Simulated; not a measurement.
# Run report: AlGeH$_{5}$ClO$_{2}$F, geometry relaxation (part 1 of 3)

AlGeH$_{5}$ClO$_{2}$F, computed with RKS B3LYP/def2-SVP.

The run did not end well. The input holds or restrains some coordinates. It belongs to a series of runs on one base structure; here: pulled along the bonds that form and break, towards end B.

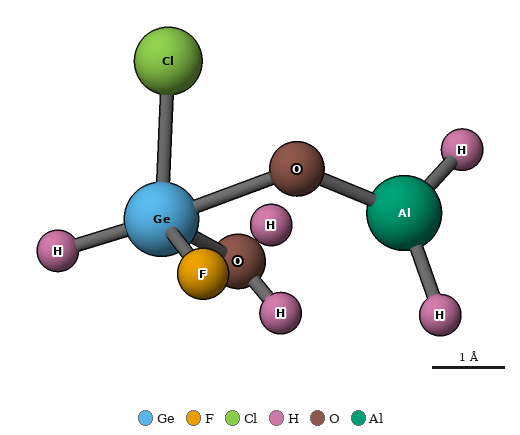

*The starting structure (ball-and-stick view, seen at a tilt). Sticks mark near contacts.*

Bond lengths as drawn: Al–H 1.56 Å, Al–O 1.78 Å, Cl–Ge 2.22 Å, F–Ge 2.03 Å, Ge–H 1.55 Å, Ge–O 1.77 to 2.07 Å and H–O 1.01 Å.

### Outcome

| quantity | value |
| --- | --- |
| outcome | not converged |
| hardware | 4 threads of Arm Neoverse V2, 24 GiB of memory available, shared host |
| wall time | 81 s (CPU time 5 min) |
| peak memory | 0.39 GiB |

The run did not converge: “geometry relaxation did not converge after 25 steps: max|allowed force component| = 3.73e-1 eV/Å without the restraints, 3.18e-1 eV/Å with the forces of `relax.restrain` added, the figure compared with `relax.f_tol` (threshold 1.5e-1). Raise `relax.max_steps` over both its present limit and 25, loosen `relax.f_tol`, or start from a geometry closer to equilibrium …” Its last values aren't those of a finished run.

### The input
```yaml
crystal:
  periodic: [false, false, false]
  atoms:
    - { symbol: Ge, position_ang: [0.0, 0.0, 0.0] }
    - { symbol: F, position_ang: [0.0, 0.0, 2.03] }
    - { symbol: Cl, position_ang: [2.0935, 0.0, -0.7393] }
    - { symbol: H, position_ang: [-0.73, 1.2648, -0.5162] }
    - { symbol: O, position_ang: [-0.8337, -1.4443, -0.5894] }
    - { symbol: H, position_ang: [-1.2883, -1.91, 0.183] }
    - { symbol: O, position_ang: [1.0804, -1.6406, 0.6527] }
    - { symbol: Al, position_ang: [0.4764, -3.3147, 0.6824] }
    - { symbol: H, position_ang: [1.0732, -4.3766, -0.2922] }
    - { symbol: H, position_ang: [-0.6497, -3.7201, 1.683] }
    - { symbol: H, position_ang: [0.6544, -0.9938, 1.7453] }
basis:
  gaussian: { orbitals: def2-SVP }
hamiltonian:
  xc: b3lyp
relax:
  f_tol: 0.15
  max_steps: 25
  restrain:
    - { distance: [0, 6], at: 1.77, k: 30.0 }
    - { distance: [10, 1], at: 0.92, k: 30.0 }
    - { distance: [0, 1], at: 2.88, k: 30.0 }
    - { distance: [10, 6], at: 2.21, k: 30.0 }
```

Command:
```bash
dft run input.yaml --threads 4 --pin off --max-ram 5120MiB --backend cpu --events-out ev --progress --plain --runs-dir out
```

### Output
```
The last accepted step is kept in [file] (removed where the run ends without a failure and the disk answers)
Engine: dft, aarch64-unknown-linux-gnu
Functional definition: B3LYP
  parameter a0 = 0.2
  parameter ax = 0.72
  parameter ac = 0.81
  exchange = (1 - a0 - ax)*slater_x + ax*b88_x + a0*exact_x
  correlation = (1 - ac)*vwn_rpa_c + ac*lyp_c
1369 factors; integrals over basis functions are off by at most 2.9e-4 eV
mean field evaluation 1: about -82503.2680 eV, gradient 7.9e1 eV
mean field evaluation 2: about -82417.0559 eV, gradient 1.9e2 eV
mean field evaluation 4: about -82513.8900 eV, gradient 1.5e1 eV
mean field evaluation 8: about -82514.3513 eV, gradient 7.4e-2 eV
mean field evaluation 16: about -82514.3740 eV, gradient 7.2e-5 eV
mean field -82514.37403053 eV, -3032.3473153704 hartree, gradient 2.9e-5 eV, S^2 0.000000; 0 other end points of the search recorded, 0 dependent functions left out
the calculation of the forces begins
reference -82514.37431807 eV, -3032.3473259375 hartree; 46, 46 occupied and 89, 89 virtual orbitals, 1369 factors
relax step   1: F+E_penalty+E_count = -82514.37403053 eV  Δ(F+E_penalty+E_count) = +0.000e0 eV  max|allowed force component| = 5.792e0 eV/Å  E_restraint = 24.94198053 eV  max|allowed force component, restraints' pulls added| = 2.280e1 eV/Å  Δτ_max = 0.0000 Å  (31 SCF iters, accepted)
  distance Ge 0 - O 6 = 2.0700 Å
  distance H 10 - F 1 = 1.2235 Å
  distance Ge 0 - F 1 = 2.0300 Å
  distance H 10 - O 6 = 1.3393 Å
these checks for a lower state are left out or cut short: starts, cluster_reference, orbital_swaps, neighbouring_geometries, increment
1369 factors; integrals over basis functions are off by at most 3.1e-4 eV
mean field -82514.19698180 eV, -3032.3408089496 hartree, gradient 1.2e-5 eV, S^2 0.000000; 0 other end points of the search recorded, 0 dependent functions left out
[... from here on the field's lines of each further geometry are left out, up to the last ...]
relax step   2: F+E_penalty+E_count = -82514.19698180 eV  Δ(F+E_penalty+E_count) = +1.770e-1 eV  max|allowed force component| = 4.373e0 eV/Å  E_restraint = 10.62507908 eV  max|allowed force component, restraints' pulls added| = 1.570e1 eV/Å  Δτ_max = 0.1947 Å  (37 SCF iters, accepted)
relax step   3: F+E_penalty+E_count = -82514.31508969 eV  Δ(F+E_penalty+E_count) = -1.181e-1 eV  max|allowed force component| = 3.570e0 eV/Å  E_restraint = 2.84754636 eV  max|allowed force component, restraints' pulls added| = 8.200e0 eV/Å  Δτ_max = 0.1948 Å  (36 SCF iters, accepted)
relax step   4: F+E_penalty+E_count = -82515.23290815 eV  Δ(F+E_penalty+E_count) = -9.178e-1 eV  max|allowed force component| = 2.333e0 eV/Å  E_restraint = 0.17427531 eV  max|allowed force component, restraints' pulls added| = 1.603e0 eV/Å  Δτ_max = 0.1908 Å  (31 SCF iters, accepted)
relax step   5: F+E_penalty+E_count = -82516.08248771 eV  Δ(F+E_penalty+E_count) = -8.496e-1 eV  max|allowed force component| = 1.209e0 eV/Å  E_restraint = 0.03480691 eV  max|allowed force component, restraints' pulls added| = 1.535e0 eV/Å  Δτ_max = 0.1949 Å  (31 SCF iters, accepted)
relax step   6: F+E_penalty+E_count = -82516.59264537 eV  Δ(F+E_penalty+E_count) = -5.102e-1 eV  max|allowed force component| = 1.339e0 eV/Å  E_restraint = 0.01304907 eV  max|allowed force component, restraints' pulls added| = 1.339e0 eV/Å  Δτ_max = 0.1950 Å  (30 SCF iters, accepted)
relax step   7: F+E_penalty+E_count = -82516.92845255 eV  Δ(F+E_penalty+E_count) = -3.358e-1 eV  max|allowed force component| = 2.375e0 eV/Å  E_restraint = 0.00471852 eV  max|allowed force component, restraints' pulls added| = 2.375e0 eV/Å  Δτ_max = 0.1970 Å  (30 SCF iters, accepted)
relax step   8: F+E_penalty+E_count = -82517.31287886 eV  Δ(F+E_penalty+E_count) = -3.844e-1 eV  max|allowed force component| = 1.395e0 eV/Å  E_restraint = 0.00483131 eV  max|allowed force component, restraints' pulls added| = 1.395e0 eV/Å  Δτ_max = 0.2000 Å  (30 SCF iters, accepted)
relax step   9: F+E_penalty+E_count = -82517.63512083 eV  Δ(F+E_penalty+E_count) = -3.222e-1 eV  max|allowed force component| = 9.344e-1 eV/Å  E_restraint = 0.00450189 eV  max|allowed force component, restraints' pulls added| = 8.734e-1 eV/Å  Δτ_max = 0.1940 Å  (31 SCF iters, accepted)
relax step  10: F+E_penalty+E_count = -82517.65440255 eV  Δ(F+E_penalty+E_count) = -1.928e-2 eV  max|allowed force component| = 2.102e0 eV/Å  E_restraint = 0.02192575 eV  max|allowed force component, restraints' pulls added| = 2.102e0 eV/Å  Δτ_max = 0.1903 Å  (32 SCF iters, accepted)
relax step  11: F+E_penalty+E_count = -82517.73267905 eV  Δ(F+E_penalty+E_count) = -7.828e-2 eV  max|allowed force component| = 1.474e0 eV/Å  E_restraint = 0.04758069 eV  max|allowed force component, restraints' pulls added| = 2.703e0 eV/Å  Δτ_max = 0.1714 Å  (30 SCF iters, accepted)
relax step  12: F+E_penalty+E_count = -82517.80751454 eV  Δ(F+E_penalty+E_count) = -7.484e-2 eV  max|allowed force component| = 5.041e-1 eV/Å  E_restraint = 0.00682342 eV  max|allowed force component, restraints' pulls added| = 6.814e-1 eV/Å  Δτ_max = 0.1273 Å  (31 SCF iters, accepted)
relax step  13: F+E_penalty+E_count = -82517.84831326 eV  Δ(F+E_penalty+E_count) = -4.080e-2 eV  max|allowed force component| = 6.092e-1 eV/Å  E_restraint = 0.00468881 eV  max|allowed force component, restraints' pulls added| = 2.413e-1 eV/Å  Δτ_max = 0.1998 Å  (30 SCF iters, accepted)
relax step  14: F+E_penalty+E_count = -82517.85290602 eV  Δ(F+E_penalty+E_count) = -4.593e-3 eV  max|allowed force component| = 5.109e-1 eV/Å  E_restraint = 0.00689665 eV  max|allowed force component, restraints' pulls added| = 3.541e-1 eV/Å  Δτ_max = 0.0721 Å  (26 SCF iters, accepted)
relax step  15: F+E_penalty+E_count = -82517.86537673 eV  Δ(F+E_penalty+E_count) = -1.247e-2 eV  max|allowed force component| = 4.250e-1 eV/Å  E_restraint = 0.00637876 eV  max|allowed force component, restraints' pulls added| = 2.151e-1 eV/Å  Δτ_max = 0.1283 Å  (31 SCF iters, accepted)
relax step  16: F+E_penalty+E_count = -82517.87009232 eV  Δ(F+E_penalty+E_count) = -4.716e-3 eV  max|allowed force component| = 4.828e-1 eV/Å  E_restraint = 0.00728205 eV  max|allowed force component, restraints' pulls added| = 3.038e-1 eV/Å  Δτ_max = 0.0459 Å  (27 SCF iters, accepted)
relax step  17: F+E_penalty+E_count = -82517.87498975 eV  Δ(F+E_penalty+E_count) = -4.897e-3 eV  max|allowed force component| = 5.070e-1 eV/Å  E_restraint = 0.00704388 eV  max|allowed force component, restraints' pulls added| = 1.302e-1 eV/Å  Δτ_max = 0.0666 Å  (29 SCF iters, accepted)
relax step  18: F+E_penalty+E_count = -82517.80368785 eV  Δ(F+E_penalty+E_count) = +7.130e-2 eV  max|allowed force component| = 2.054e0 eV/Å  E_restraint = 0.00708827 eV  max|allowed force component, restraints' pulls added| = 2.054e0 eV/Å  Δτ_max = 0.1951 Å  (30 SCF iters, rejected (line search))
relax step  19: F+E_penalty+E_count = -82517.87904909 eV  Δ(F+E_penalty+E_count) = -4.059e-3 eV  max|allowed force component| = 4.686e-1 eV/Å  E_restraint = 0.00700198 eV  max|allowed force component, restraints' pulls added| = 1.909e-1 eV/Å  Δτ_max = 0.0537 Å  (27 SCF iters, accepted)
relax step  20: F+E_penalty+E_count = -82517.88250525 eV  Δ(F+E_penalty+E_count) = -3.456e-3 eV  max|allowed force component| = 6.452e-1 eV/Å  E_restraint = 0.00728092 eV  max|allowed force component, restraints' pulls added| = 6.452e-1 eV/Å  Δτ_max = 0.0966 Å  (30 SCF iters, accepted)
relax step  21: F+E_penalty+E_count = -82517.89307516 eV  Δ(F+E_penalty+E_count) = -1.057e-2 eV  max|allowed force component| = 4.896e-1 eV/Å  E_restraint = 0.00965663 eV  max|allowed force component, restraints' pulls added| = 3.740e-1 eV/Å  Δτ_max = 0.0929 Å  (29 SCF iters, accepted)
relax step  22: F+E_penalty+E_count = -82517.88497148 eV  Δ(F+E_penalty+E_count) = +8.104e-3 eV  max|allowed force component| = 8.372e-1 eV/Å  E_restraint = 0.02060466 eV  max|allowed force component, restraints' pulls added| = 1.627e0 eV/Å  Δτ_max = 0.1899 Å  (29 SCF iters, rejected (line search))
relax step  23: F+E_penalty+E_count = -82517.90342070 eV  Δ(F+E_penalty+E_count) = -1.035e-2 eV  max|allowed force component| = 4.816e-1 eV/Å  E_restraint = 0.00937350 eV  max|allowed force component, restraints' pulls added| = 3.363e-1 eV/Å  Δτ_max = 0.0949 Å  (29 SCF iters, accepted)
the calculation of the forces begins
reference -82517.91255142 eV, -3032.4773536146 hartree; 46, 46 occupied and 89, 89 virtual orbitals, 1370 factors
relax step  24: F+E_penalty+E_count = -82517.91226730 eV  Δ(F+E_penalty+E_count) = -8.847e-3 eV  max|allowed force component| = 4.473e-1 eV/Å  E_restraint = 0.00756411 eV  max|allowed force component, restraints' pulls added| = 2.149e-1 eV/Å  Δτ_max = 0.0983 Å  (29 SCF iters, accepted)
  distance Ge 0 - O 6 = 1.7539 Å
  distance H 10 - F 1 = 0.9313 Å
  distance Ge 0 - F 1 = 2.8901 Å
  distance H 10 - O 6 = 2.2059 Å
these checks for a lower state are left out or cut short: starts, cluster_reference, orbital_swaps, neighbouring_geometries, increment
1369 factors; integrals over basis functions are off by at most 3.8e-4 eV
mean field -82517.91747052 eV, -3032.4775343881 hartree, gradient 1.5e-5 eV, S^2 0.000000; 0 other end points of the search recorded, 0 dependent functions left out
the calculation of the forces begins
reference -82517.91775267 eV, -3032.4775447569 hartree; 46, 46 occupied and 89, 89 virtual orbitals, 1369 factors
relax step  25: F+E_penalty+E_count = -82517.91747052 eV  Δ(F+E_penalty+E_count) = -5.203e-3 eV  max|allowed force component| = 3.727e-1 eV/Å  E_restraint = 0.00692182 eV  max|allowed force component, restraints' pulls added| = 3.177e-1 eV/Å  Δτ_max = 0.1466 Å  (29 SCF iters, accepted)
```

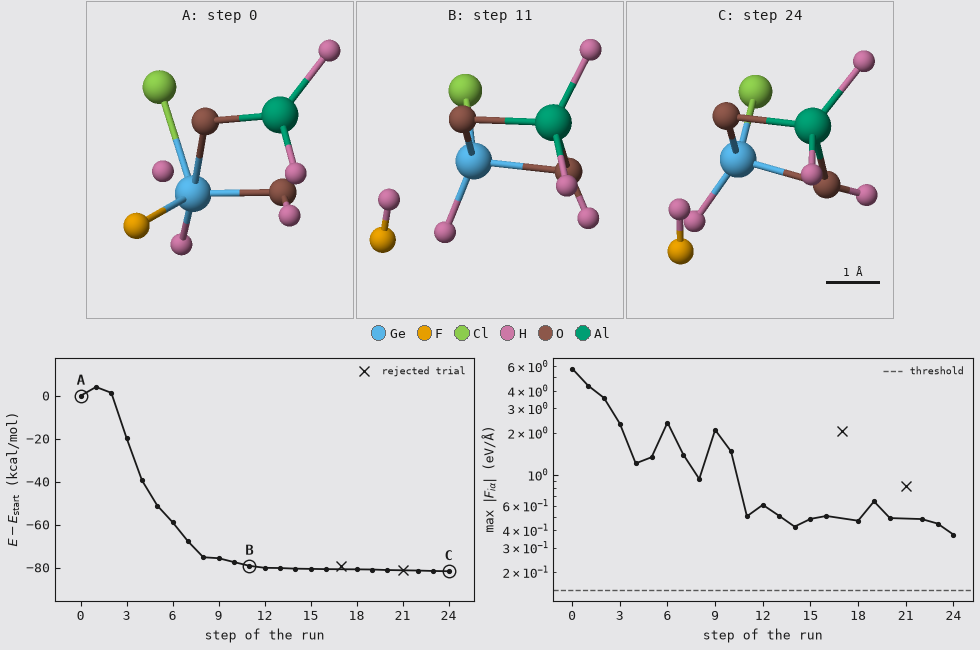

*Frames of the restrained relaxation (ball-and-stick view, seen at a tilt) above the curves, on which the letters mark them (the first geometry is step 0 here and step 1 in the log).*

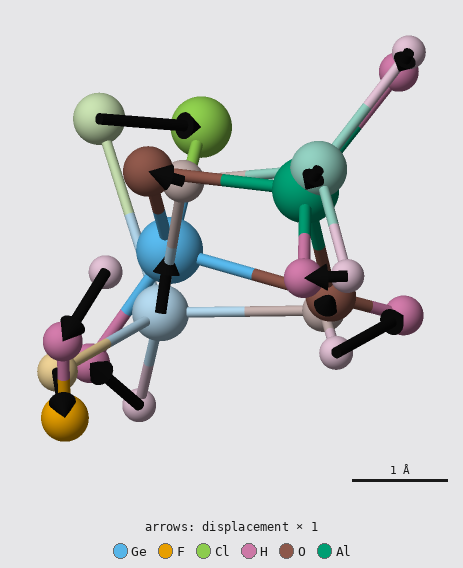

*Start (faint) and end (solid) with the displacements as black arrows, at true length (ball-and-stick view, seen at a tilt). The two geometries are laid on each other by the best rigid fit.*

The relaxation stopped without meeting its thresholds, so the last structure isn't shown to be converged. Cl3 moves most after the best rigid fit: 1.48 Å. By element the largest moves are Cl 1.48 Å, H 1.39 Å, F 0.71 Å, Ge 0.67 Å, O 0.40 Å, Al 0.32 Å. Distances before and after: Ge1–F2 2.030 → 2.891 Å, O5–Al8 2.614 → 1.999 Å, Ge1–O7 2.070 → 1.754 Å, F2–H11 1.223 → 0.928 Å. New bonds form: F2–H11 (1.22 → 0.93 Å), O5–Al8 (2.61 → 2.00 Å). Bonds break: Ge1–F2 (2.03 → 2.89 Å). Among the angles that change: H4–Ge1–O7 176.6° → 124.3°, Cl3–Ge1–O7 67.2° → 114.8°, Ge1–O7–Al8 125.0° → 101.0°. The energy falls by 81.7 kcal/mol in 24 geometry steps. Largest force component: 5.8 eV/Å at the start, 0.37 eV/Å at the end. The line search rejected the trial steps at points 17, 21 (counted from 0) and went back. (Atoms are counted from 1 in the order of the input.)

```
  distance Ge 0 - O 6 = 1.7542 Å
  distance H 10 - F 1 = 0.9279 Å
  distance Ge 0 - F 1 = 2.8914 Å
  distance H 10 - O 6 = 2.2144 Å
```
